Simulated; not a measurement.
## Abstraction of Cl: SnH3Cl + C2H9Si2 → SnH3 + C2H9ClSi2

Species: SnH3Cl `[Cl][SnH3]`, singlet; C2H9Si2 `C[SiH][SiH2]C`, doublet; SnH3 `[SnH3]`, doublet; C2H9ClSi2 `C[SiH2][SiH](C)Cl`, singlet. A radical takes Cl: the energy is the difference in strength between the Sn–Cl bond broken and the Si–Cl bond made.

Shapes, held fixed at every level: PBE0-D4/def2-TZVP. Flexible molecules stand in one conformer, not always the lowest. Programs: an electronic-structure code. Electronic energies: no zero-point or thermal term.

| level | kind | ΔE (kJ/mol) | less CCSD(T)/def2-TZVPP |
| --- | --- | --- | --- |
| MP2/def2-TZVPP | perturbation theory | -72.1 | -3.7 |
| PBE-D4/def2-TZVPP | GGA | -63.5 | +4.9 |
| r2SCAN-D4/def2-TZVPP | meta-GGA | -65.1 | +3.3 |
| B3LYP-D4/def2-TZVPP | global hybrid | -68.4 | 0.0 |
| PBE0-D4/def2-TZVPP | global hybrid | -65.5 | +2.9 |
| wB97X-V/def2-TZVPP | range-separated hybrid | -68.0 | +0.4 |
| CCSD/def2-TZVPP | coupled cluster or CI | -68.1 | +0.3 |
| CCSD(T)/def2-TZVPP | coupled cluster or CI | -68.4 | 0.0 |

The highest level, CCSD(T)/def2-TZVPP, gives ΔE = -68.4 kJ/mol; the levels span -72.1 to -63.5. The column of differences is taken from that level and isn't an error. No measured value is set beside it here. Open shells run unrestricted. For atoms past krypton def2 sets carry core potentials with scalar relativity. Outer-core shells of Sn are correlated, in sets that cover them unevenly.

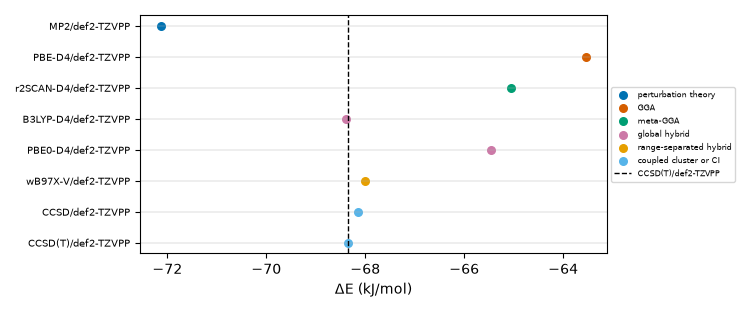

The values of the table, level by level.

Time and hardware: 27 timed runs behind this (inputs of 4 to 14 atoms) took 1.1 s to 2.8 min of wall time each (median 2.9 s), on 2 threads of AMD EPYC 7R13 (where recorded), plus one NVIDIA H100 GPU for 13 of the runs. Some hosts and some GPUs were shared, and the program was a development build.
